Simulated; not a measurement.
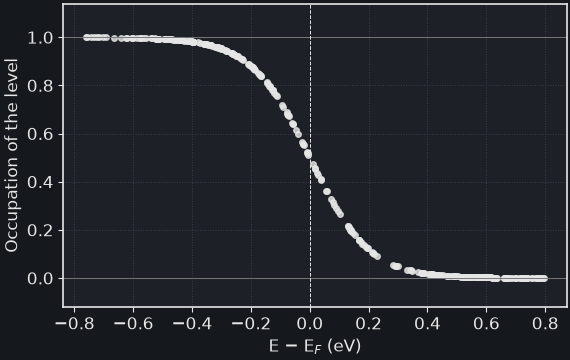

Occupations of the one-electron levels of the k mesh against their energy, from a run on NdBPd$_{3}$, space group P1 (No. 1), 5 atoms in the cell, with the program.

**Name the smearing function and its width.**

Fermi-Dirac smearing with a width of 0.1 eV. The occupations stay between 0 and 1 and have long exponential tails; the slope at the Fermi level is 1/(4 × width).

Time and hardware: the run behind this (5 atoms in its input) took 26 s of wall time on one thread of Intel Xeon 6975P-C (Granite Rapids). The host was shared, so the time is rough. The program was a development build.
